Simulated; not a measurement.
## Al wire along [110], 7 atoms a period: bands by functional and under strain

What gap, if any, does the Al wire along [110], 7 atoms a period have, and how does it change with the functional and under strain?

Program: an electronic-structure code. Level of theory: DFT PBE, plane waves, PAW; relaxation of a wire's period, in the first sound run; inputs show where later runs differ. Results are calculated unless marked as measured.

**1. The starting structure**

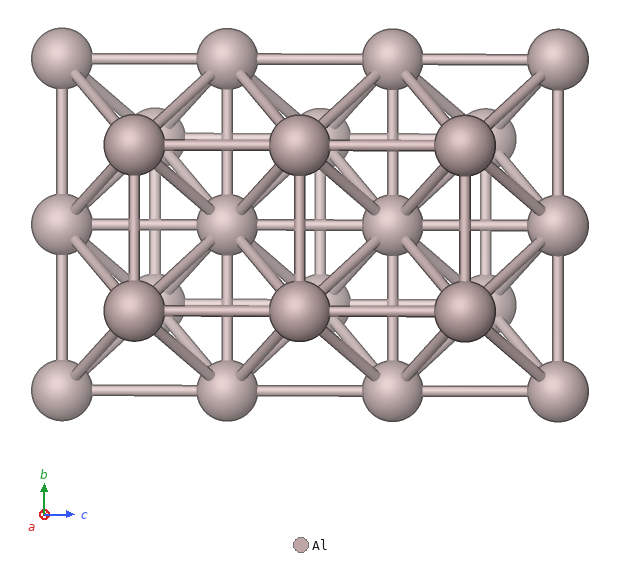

The starting structure, seen from the side, with the c axis across the page (aluminium light grey). 1×1×3 cells are drawn. Some periodic images of atoms are drawn too.

The cell holds 7 atoms: 7 Al. Its edges and angles: a = 10.840 Å, b = 12.513 Å, c = 2.857 Å, α = 90.0°, β = 90.0°, γ = 90.0°. Vacuum lies along a and b. The structure's axis is c.

**2. Relaxation of atoms and period**

Band widths follow the bond lengths, so the wire is relaxed first. The atoms and the third cell vector are free; the box across stays fixed as vacuum. A Fermi-Dirac smearing is set since the result may be a metal. The pressure printed is a third of the stress's trace over the whole box, vacuum included; only the stress along the axis is relaxed.

Contents of input.yaml:

```yaml
crystal:
  lattice:
    - [10.84, 0.0, 0.0]
    - [0.0, 12.513, 0.0]
    - [0.0, 0.0, 2.856711396]
  atoms:
    - { symbol: Al, position: [0.5, 0.271717414, 0.0] }
    - { symbol: Al, position: [0.5, 0.500016894, 0.0] }
    - { symbol: Al, position: [0.313653137, 0.385867154, 0.5] }
    - { symbol: Al, position: [0.313653137, 0.614166634, 0.5] }
    - { symbol: Al, position: [0.686346863, 0.385867154, 0.5] }
    - { symbol: Al, position: [0.686346863, 0.614166634, 0.5] }
    - { symbol: Al, position: [0.5, 0.728316374, 0.0] }
kpoints:
  mp_grid: { grid: [1, 1, 29] }
scf:
  occupations: { method: fermi_dirac, width: 0.05 }
hamiltonian:
  xc: pbe
relax:
  cell: { fix: [a, b, alpha, beta, gamma] }
  max_steps: 60
```

Command:

```bash
> dft run input.yaml --threads 4 --pin off --max-ram 16384MiB --backend cpu --events-out ev --progress --plain --runs-dir out
```

Numbers of over 12 decimals in the logs are rounded to 6 here.

Log:

```text
Engine: dft, aarch64-unknown-linux-gnu
Pseudopotentials: kind: paw
Pseudopotential: Al, paw, valence charge 3, recommended cutoff 420 eV (normal), Al.paw
Functional definition: PBE
  parameter kappa = 0.804
  parameter beta = 0.066725
  exchange = pbe_x(kappa = kappa, mu = beta*pi^2/3)
  correlation = pbe_c(beta = beta)
Crystal: 7 atoms, lattice volume = 387.487 Å³
Basis set: ecut = 420 eV, 7569 PW (Γ), exchange–correlation on 150×180×40 points (8 copies of the dense FFT grid, shifted against one another)
Bands: 18, of which v1, the nominal top of the filled ones, is band 11 counted from 1 (10 counted from 0)
Symmetry: 8 space group operations
Space group: Pmmm (ITA 47), of the structure as read, at distance tolerance 7.3e-5 Å
k-points: 15 of 29
Non-local potential: Al, projectors of the file, l = 0: 2, l = 1: 2, l = 2: 1
PAW form: soft (Blöchl's): semilocal exchange-correlation on the pseudo side does not see the compensation charge
PAW one-centre angular grid: Al, 110 points (default); XC on 64 Gauss nodes
Initial density: superposition of atomic densities (neutral atoms: chi_scale 0, normalization atom), corrected by the library's trained network
Initial wavefunctions: pseudopotential atomic-orbital guess
Functional: x = pbe(κ = 0.804, μ = 0.219515), c = pbe(β = 0.066725)
SCF iter   1: F=—  HF=-3758.448148 eV  |F-HF|=—  |Δ(HF+E_count)|=         —  Δρ=1.94e-3  dr2=5.15e-2  ethr=1.77e-3  ⟨swp⟩=8.9  Hψ=1940  notcnv=0
preconditioner: auto → LDOS  [metal: Δε(μ)=0.037 eV  Ē_g=5.544 eV  σ=0.050 eV  W_gap=0.18  n_scr=30 (ndim 8)  ℏωp=8.6 eV  f_vac=0.406  D(μ)=4.20/eV (n_scr^D=20)  β→1.0]
SCF iter   2: F=—  HF=-3758.443193 eV  |F-HF|=—  |Δ(HF+E_count)|=   4.95e-3  Δρ=6.65e-4  dr2=3.75e-3  ethr=2.45e-4  ⟨swp⟩=3.5  Hψ=635  notcnv=0  defer=10
SCF iter   3: F=—  HF=-3758.443941 eV  |F-HF|=—  |Δ(HF+E_count)|=   7.49e-4  Δρ=2.43e-4  dr2=7.55e-4  ethr=1.79e-5  ⟨swp⟩=2.1  Hψ=482  notcnv=0  defer=10
SCF iter   4: F=—  HF=-3758.443874 eV  |F-HF|=—  |Δ(HF+E_count)|=   6.75e-5  Δρ=7.52e-5  dr2=8.43e-5  ethr=3.60e-6  ⟨swp⟩=2.7  Hψ=423  notcnv=0  defer=10
SCF iter   5: F=—  HF=-3758.443870 eV  |F-HF|=—  |Δ(HF+E_count)|=   4.25e-6  Δρ=2.26e-5  dr2=6.65e-6  ethr=4.02e-7  ⟨swp⟩=2.5  Hψ=388  notcnv=0  defer=10
SCF iter   6: F=—  HF=-3758.443870 eV  |F-HF|=—  |Δ(HF+E_count)|=   5.41e-7  Δρ=5.21e-6  dr2=2.95e-7  ethr=3.17e-8  ⟨swp⟩=2.2  Hψ=402  notcnv=0  defer=10
SCF iter   7: F=-3758.443870 eV  HF=-3758.443870 eV  |F-HF|=1.25e-8  |Δ(HF+E_count)|=   1.14e-7  Δρ=1.16e-6  dr2=3.07e-8  ethr=4.76e-10  ⟨swp⟩=5.1  Hψ=977  notcnv=0
SCF 1 converged in 7 iterations: F = -3758.443870 eV  dr2 = 3.07e-8
  greatest PAW one-centre occupation: 0.489 electrons in one spin orbital (limit 2), on the Al atom at site 5 (counted from 0), in its partial waves of l = 0
relax step   1: F+E_penalty+E_count = -3758.44387034 eV  Δ(F+E_penalty+E_count) = +0.000e0 eV  max|allowed force component| = 3.657e-1 eV/Å  Δτ_max = 0.0000 Å  P = -1.214 GPa  Ω = 387.487 Å³  fix = [a, b, alpha, beta, gamma]  reactions: a -0.106, b -1.088 GPa  (7 SCF iters, dr2 threshold 1.00e-7 eV, accepted)
Crystal: 7 atoms, lattice volume = 368.618 Å³
Basis set: ecut = 420 eV, 7237 PW (Γ), exchange–correlation on 150×180×40 points (8 copies of the dense FFT grid, shifted against one another)
Initial density: handed on by an earlier stage of this run
Initial wavefunctions: those handed on with the density
iter 1 solved again at ethr=2.14e-3 eV; its pass at ethr=3.10e-3 eV (dr2=4.50e-1 eV) is discarded
SCF iter   1: F=—  HF=-3758.798472 eV  |F-HF|=—  |Δ(HF+E_count)|=         —  Δρ=4.59e-3  dr2=4.59e-1  ethr=2.14e-3  ⟨swp⟩=1.0  Hψ=2140  notcnv=0
preconditioner: auto → LDOS  [metal: Δε(μ)=0.083 eV  Ē_g=5.839 eV  σ=0.050 eV  W_gap=0.39  n_scr=30 (ndim 8)  ℏωp=8.9 eV  f_vac=0.418  D(μ)=4.42/eV (n_scr^D=20)  β→1.0]
SCF iter   2: F=—  HF=-3758.722510 eV  |F-HF|=—  |Δ(HF+E_count)|=   7.60e-2  Δρ=2.59e-3  dr2=5.64e-2  ethr=2.14e-3  ⟨swp⟩=2.3  Hψ=467  notcnv=0
SCF iter   3: F=—  HF=-3758.716484 eV  |F-HF|=—  |Δ(HF+E_count)|=   6.03e-3  Δρ=6.52e-4  dr2=8.81e-3  ethr=2.68e-4  ⟨swp⟩=2.6  Hψ=611  notcnv=0  defer=11
SCF iter   4: F=—  HF=-3758.715450 eV  |F-HF|=—  |Δ(HF+E_count)|=   1.03e-3  Δρ=1.78e-4  dr2=6.76e-4  ethr=4.19e-5  ⟨swp⟩=2.4  Hψ=412  notcnv=0  defer=11
SCF iter   5: F=—  HF=-3758.715399 eV  |F-HF|=—  |Δ(HF+E_count)|=   5.02e-5  Δρ=4.59e-5  dr2=1.99e-5  ethr=3.22e-6  ⟨swp⟩=2.4  Hψ=353  notcnv=0  defer=11
SCF iter   6: F=-3758.715402 eV  HF=-3758.715401 eV  |F-HF|=3.39e-7  |Δ(HF+E_count)|=   1.81e-6  Δρ=1.14e-5  dr2=6.46e-7  ethr=3.33e-9  ⟨swp⟩=4.5  Hψ=1262  notcnv=0
SCF 2 converged in 6 iterations: F = -3758.715402 eV  dr2 = 6.46e-7
  greatest PAW one-centre occupation: 0.480 electrons in one spin orbital (limit 2), on the Al atom at site 5 (counted from 0), in its partial waves of l = 0
relax step   2: F+E_penalty+E_count = -3758.71540156 eV  Δ(F+E_penalty+E_count) = -2.715e-1 eV  max|allowed force component| = 2.438e-1 eV/Å  Δτ_max = 0.1263 Å  P = +0.027 GPa  Ω = 368.618 Å³  energy of the carried Pulay correction = +2.248e-3 eV  fix = [a, b, alpha, beta, gamma]  reactions: a +0.434, b +0.701 GPa  (6 SCF iters, dr2 threshold 7.00e-7 eV, accepted)
Crystal: 7 atoms, lattice volume = 355.396 Å³
Basis set: ecut = 420 eV, 7005 PW (Γ), exchange–correlation on 150×180×40 points (8 copies of the dense FFT grid, shifted against one another)
iter 1 solved again at ethr=5.36e-4 eV; its pass at ethr=3.10e-3 eV (dr2=1.13e-1 eV) is discarded
SCF iter   1: F=—  HF=-3758.830650 eV  |F-HF|=—  |Δ(HF+E_count)|=         —  Δρ=3.36e-3  dr2=1.09e-1  ethr=5.36e-4  ⟨swp⟩=1.2  Hψ=2022  notcnv=0
preconditioner: auto → LDOS  [metal: Δε(μ)=0.079 eV  Ē_g=5.808 eV  σ=0.050 eV  W_gap=0.38  n_scr=30 (ndim 8)  ℏωp=9.0 eV  f_vac=0.405  D(μ)=3.58/eV (n_scr^D=20)  β→1.0]
SCF iter   2: F=—  HF=-3758.804923 eV  |F-HF|=—  |Δ(HF+E_count)|=   2.57e-2  Δρ=9.76e-4  dr2=7.40e-3  ethr=5.20e-4  ⟨swp⟩=2.9  Hψ=521  notcnv=0
SCF iter   3: F=—  HF=-3758.806323 eV  |F-HF|=—  |Δ(HF+E_count)|=   1.40e-3  Δρ=3.15e-4  dr2=1.32e-3  ethr=3.52e-5  ⟨swp⟩=2.3  Hψ=512  notcnv=0
SCF iter   4: F=—  HF=-3758.806299 eV  |F-HF|=—  |Δ(HF+E_count)|=   2.38e-5  Δρ=8.47e-5  dr2=7.66e-5  ethr=6.30e-6  ⟨swp⟩=2.3  Hψ=353  notcnv=0
SCF iter   5: F=—  HF=-3758.806168 eV  |F-HF|=—  |Δ(HF+E_count)|=   1.31e-4  Δρ=2.19e-5  dr2=3.89e-6  ethr=3.65e-7  ⟨swp⟩=2.5  Hψ=438  notcnv=0
SCF iter   6: F=-3758.806169 eV  HF=-3758.806169 eV  |F-HF|=6.53e-8  |Δ(HF+E_count)|=   3.36e-7  Δρ=4.70e-6  dr2=1.14e-7  ethr=3.33e-9  ⟨swp⟩=5.4  Hψ=988  notcnv=0
SCF 3 converged in 6 iterations: F = -3758.806169 eV  dr2 = 1.14e-7
  greatest PAW one-centre occupation: 0.472 electrons in one spin orbital (limit 2), on the Al atom at site 5 (counted from 0), in its partial waves of l = 0
relax step   3: F+E_penalty+E_count = -3758.80616871 eV  Δ(F+E_penalty+E_count) = -9.077e-2 eV  max|allowed force component| = 1.543e-1 eV/Å  Δτ_max = 0.0683 Å  P = +0.043 GPa  Ω = 355.396 Å³  energy of the carried Pulay correction = +3.892e-3 eV  fix = [a, b, alpha, beta, gamma]  reactions: a +0.347, b +0.176 GPa  (6 SCF iters, dr2 threshold 7.00e-7 eV, accepted)
[...]
relax step   4: F+E_penalty+E_count = -3758.80760092 eV  Δ(F+E_penalty+E_count) = -1.432e-3 eV  max|allowed force component| = 6.188e-2 eV/Å  Δτ_max = 0.0551 Å  P = +0.242 GPa  Ω = 349.636 Å³  energy of the carried Pulay correction = +4.627e-3 eV  fix = [a, b, alpha, beta, gamma]  reactions: a +0.030, b -0.218 GPa  (6 SCF iters, dr2 threshold 7.00e-7 eV, accepted)
[...]
relax step   5: F+E_penalty+E_count = -3758.81604848 eV  Δ(F+E_penalty+E_count) = -8.448e-3 eV  max|allowed force component| = 6.241e-2 eV/Å  Δτ_max = 0.0322 Å  P = -0.034 GPa  Ω = 354.662 Å³  energy of the carried Pulay correction = +3.985e-3 eV  fix = [a, b, alpha, beta, gamma]  reactions: a +0.349, b -0.167 GPa  (6 SCF iters, dr2 threshold 7.00e-7 eV, accepted)
[...]
relax step   6: F+E_penalty+E_count = -3758.81831892 eV  Δ(F+E_penalty+E_count) = -2.270e-3 eV  max|allowed force component| = 4.474e-2 eV/Å  Δτ_max = 0.0295 Å  P = -0.029 GPa  Ω = 353.540 Å³  energy of the carried Pulay correction = +4.128e-3 eV  fix = [a, b, alpha, beta, gamma]  reactions: a +0.088, b -0.022 GPa  (5 SCF iters, dr2 threshold 2.43e-7 eV, accepted)
[...]
relax step   7: F+E_penalty+E_count = -3758.81988074 eV  Δ(F+E_penalty+E_count) = -1.562e-3 eV  max|allowed force component| = 1.779e-2 eV/Å  Δτ_max = 0.0136 Å  P = +0.082 GPa  Ω = 353.066 Å³  energy of the carried Pulay correction = +4.188e-3 eV  fix = [a, b, alpha, beta, gamma]  reactions: a +0.266, b -0.015 GPa  (5 SCF iters, dr2 threshold 1.25e-7 eV, accepted)
[...]
relax step   8: F+E_penalty+E_count = -3758.82000995 eV  Δ(F+E_penalty+E_count) = -1.292e-4 eV  max|allowed force component| = 2.244e-3 eV/Å  Δτ_max = 0.0066 Å  P = +0.063 GPa  Ω = 353.041 Å³  energy of the carried Pulay correction = +4.191e-3 eV  fix = [a, b, alpha, beta, gamma]  reactions: a +0.255, b -0.058 GPa  (5 SCF iters, dr2 threshold 1.98e-8 eV, accepted)
Basis set: ecut = 420 eV, 6933 PW (Γ), exchange–correlation on 150×180×36 points (8 copies of the dense FFT grid, shifted against one another)
Initial wavefunctions: pseudopotential atomic-orbital guess (no wavefunctions were taken with the density)
iter 1 solved again at ethr=1.14e-6 eV; its pass at ethr=3.10e-3 eV (dr2=2.39e-4 eV) is discarded
SCF iter   1: F=—  HF=-3758.818359 eV  |F-HF|=—  |Δ(HF+E_count)|=         —  Δρ=2.97e-5  dr2=2.98e-7  ethr=1.14e-6  ⟨swp⟩=3.3  Hψ=2699  notcnv=0
eigensolver tolerance schedule: the retry pair's looser diagonalisation over-reported the residual by 801.45 of it (diagonalisation noise at 0.42 of the residual, at the tolerance the schedule requests for it); recorded, not acted on — ethr = c·dr2/N_el stays at c = 1.0e-1
preconditioner: auto → LDOS  [metal: Δε(μ)=0.103 eV  Ē_g=5.809 eV  σ=0.050 eV  W_gap=0.43  n_scr=30 (ndim 8)  ℏωp=9.1 eV  f_vac=0.413  D(μ)=2.71/eV (n_scr^D=16)  β→1.0]
SCF iter   2: F=—  HF=-3758.818281 eV  |F-HF|=—  |Δ(HF+E_count)|=   7.84e-5  Δρ=2.84e-6  dr2=3.74e-8  ethr=1.42e-9  ⟨swp⟩=3.1  Hψ=596  notcnv=0
SCF iter   3: F=—  HF=-3758.818281 eV  |F-HF|=—  |Δ(HF+E_count)|=   2.22e-9  Δρ=7.57e-7  dr2=8.83e-9  ethr=1.78e-10  ⟨swp⟩=2.5  Hψ=425  notcnv=0
SCF iter   4: F=—  HF=-3758.818281 eV  |F-HF|=—  |Δ(HF+E_count)|=   1.10e-9  Δρ=1.74e-7  dr2=5.01e-10  ethr=4.21e-11  ⟨swp⟩=2.5  Hψ=396  notcnv=0
SCF iter   5: F=-3758.818281 eV  HF=-3758.818281 eV  |F-HF|=2.00e-11  |Δ(HF+E_count)|=  8.19e-12  Δρ=5.37e-8  dr2=3.32e-11  ethr=1.00e-12  ⟨swp⟩=5.0  Hψ=969  notcnv=0
SCF 9 converged in 5 iterations: F = -3758.818281 eV  dr2 = 3.32e-11
relax step   9: F+E_penalty+E_count = -3758.81828101 eV  Δ(F+E_penalty+E_count) = +1.729e-3 eV  max|allowed force component| = 2.386e-3 eV/Å  Δτ_max = 0.0000 Å  P = +0.052 GPa  Ω = 353.041 Å³  fix = [a, b, alpha, beta, gamma]  reactions: a +0.248, b -0.064 GPa  stress off target by 2.77e-2 GPa on what of the cell is left free  SCF on the basis re-selected at this cell (its energy is not comparable with the rows above)  (5 SCF iters)
basis re-selected at this cell: Δ(F+E_penalty+E_count) = +1.729e-3 eV, ΔP = -0.010 GPa vs the last step (what re-selecting the basis moved, of the pressure what is left beyond the Pulay correction that the steps carried, after the strain that the cell walked since its last selection, with what the two solves' SCF thresholds leave and, on support functions, any second-order correction that the steps lacked; it is no measure of the basis error at this ecutwfc). The dense FFT grid was sized anew with the basis: this SCF ran on 75×90×18 points, the steps before it on 75×90×20, so part of this shift can come from that change (see relax.cell in the input reference). [rest of the remark cut]
SCF converged after 5 iterations
Free energy (F): -3758.818281 eV
Harris-Foulkes:  -3758.818281 eV  (|F-HF|=2.00e-11)
Internal energy: -3758.795338 eV  (E = F + TS)
E sigma→0 (E₀):  -3758.806810 eV
Entropy (-TS):   -0.022943 eV (-3.278 meV/atom)
Fermi energy:    0.002027 eV
--- Per-component energies (eV) ---
  E_band       = -82.731031
  E_kinetic    = 149.122186
  E_local      = -1212.844259  (includes V_loc(G=0)·N_el)
  E_nonlocal   = 75.001300
  E_hartree    = 562.265584
  E_xc         = -270.644970
  E_vxc        = -192.456585  (∫ρ·V_xc dr)
  E_paw        = -3271.823453  (= ΣΔE_a)
  E_vpaw       = -26.084697  (= ΣTr[D̂ρ^β])
  E_aug_tail   = -0.000015  (compensation charges beyond the density's cutoff)
  E_ewald      = 210.128289
  E_smearing   = -0.022943  (= −TS)
  E_closure    = -0.000000  (closes the sum)
  Σ components = -3758.818281   (vs F -3758.818281, Δ=0.00e0)
--- Forces (eV/Å), atoms counted from 1 ---
  atom   1  Al     0.00000000    -0.00238640     0.00000000
  atom   2  Al    -0.00000000     0.00000000     0.00000000
  atom   3  Al    -0.00032390     0.00124368     0.00000000
  atom   4  Al    -0.00032390    -0.00124368     0.00000000
  atom   5  Al     0.00032390     0.00124368     0.00000000
  atom   6  Al     0.00032390    -0.00124368     0.00000000
  atom   7  Al     0.00000000     0.00238640     0.00000000
  max |Σ_I F_I| component: 8.67e-19 eV/Å
--- Stress (GPa, compression-positive) ---
        0.248268       0.000000       0.000000
        0.000000      -0.064287       0.000000
        0.000000       0.000000      -0.027723
  P = ⅓ Tr σ = 0.0521 GPa (0.521 kbar)
--- Relaxed structure (8 steps of the walk, 8 accepted, 1 SCFs on fresh bases) ---
  F+E_penalty+E_count = -3758.81828101 eV   max|allowed force component| = 2.386e-3 eV/Å   (the final SCF, on the basis selected at the relaxed cell)
  cell:  # Å, volume = 353.0408 Å³
    - [10.84, 0.0, 0.0]
    - [0.0, 12.513, 0.0]
    - [0.0, 0.0, 2.602760]
  atoms:
    - { symbol: Al, position: [0.500000, 0.277371, 0.0] }
    - { symbol: Al, position: [0.500000, 0.500016894, 0.0] }
    - { symbol: Al, position: [0.301730, 0.391467, 0.5] }
    - { symbol: Al, position: [0.301730, 0.608567, 0.5] }
    - { symbol: Al, position: [0.698270, 0.391467, 0.5] }
    - { symbol: Al, position: [0.698270, 0.608567, 0.5] }
    - { symbol: Al, position: [0.500000, 0.722663, 0.0] }
```

Run time: 17 s. Hardware: 4 threads of Arm Neoverse V1, shared host; peak memory 0.64 GiB; 63 s of CPU time.

Relaxation path:

| step | energy less that of the first step (eV) | largest force component (eV/Å) | pressure (GPa) | volume (Å³) |
| --- | --- | --- | --- | --- |
| 1 | 0.0000 | 0.3657 | -1.21 | 387.49 |
| 2 | -0.2715 | 0.2438 | 0.03 | 368.62 |
| 3 | -0.3623 | 0.1543 | 0.04 | 355.40 |
| 4 | -0.3637 | 0.0619 | 0.24 | 349.64 |
| 5 | -0.3722 | 0.0624 | -0.03 | 354.66 |
| 6 | -0.3744 | 0.0447 | -0.03 | 353.54 |
| 7 | -0.3760 | 0.0178 | 0.08 | 353.07 |
| 8 | -0.3761 | 0.0022 | 0.06 | 353.04 |
| 9* | -0.3744 | 0.0024 | 0.05 | 353.04 |

Relaxation steps marked * repeat the geometry before them on a plane-wave basis chosen anew for their cell, so energy and pressure can jump there.

The run keeps the 8 symmetry operations that it works with, so distortions that break them were not tested.

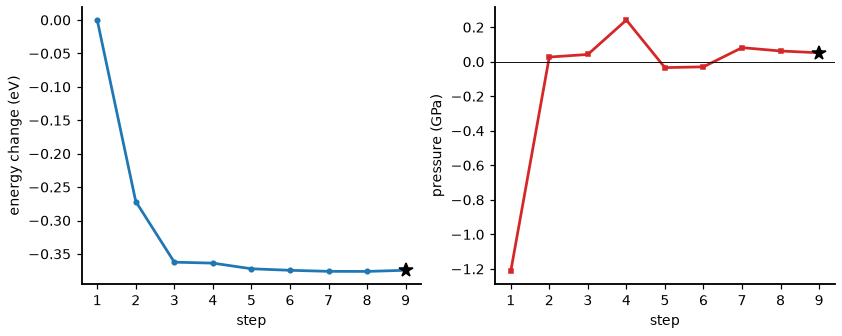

Energy and pressure along the relaxation. Stars mark steps on a basis chosen anew.

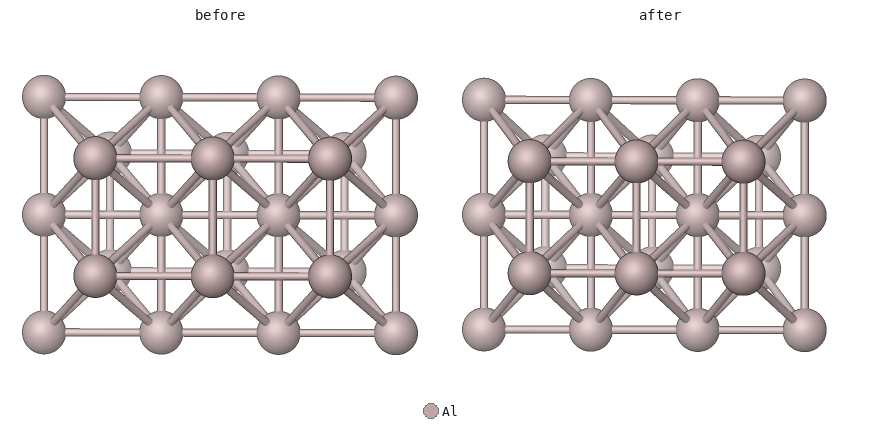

Before and after, at one scale.

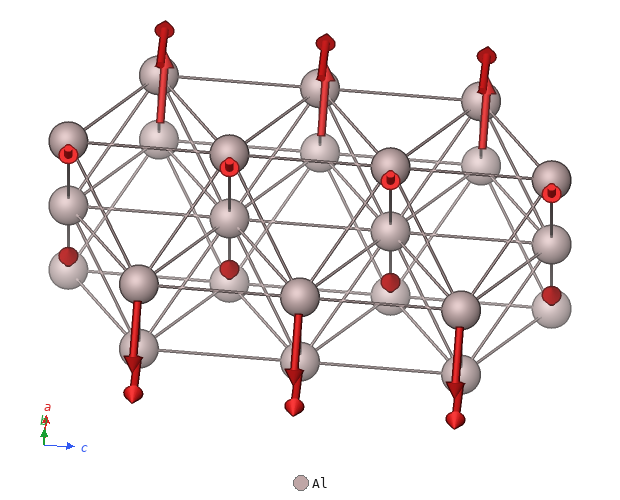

Displacements in the relaxation, exaggerated, measured against the changing cell; the longest in the cell stands for 0.15 Å. 1×1×3 cells are drawn. Some periodic images of atoms are drawn too.

| cell as run | before | after | change |
| --- | --- | --- | --- |
| c (Å) | 2.857 | 2.603 | -8.9 % |

The atoms that moved most (Å, along periodic axes as changes of fractional coordinates times the final cell, across vacuum about the mean position):

| atom | dx | dy | dz | length |
| --- | --- | --- | --- | --- |
| Al5 | 0.129 | 0.070 | 0.000 | 0.147 |
| Al6 | 0.129 | -0.070 | 0.000 | 0.147 |
| Al3 | -0.129 | 0.070 | 0.000 | 0.147 |
| Al4 | -0.129 | -0.070 | 0.000 | 0.147 |
| Al1 | 0.000 | 0.071 | 0.000 | 0.071 |
| Al7 | 0.000 | -0.071 | 0.000 | 0.071 |

Numbers from this step:

* energy at zero smearing: -3758.8068 eV
* cell length along the wire: 2.603 Å

The cell's length comes to 2.603 Å with spin left out.

(Continued in part 2 of 3.)

[Logs are printed without paths, hosts, clocks, repeated set-up lines and the standing remarks that a program may print on its own settings, such as how far it seeks lower states.]

[Hosts, paths, dates, database ids (printed as entryN), source tags and the programs' standing remarks are cut or masked in the printed files.]
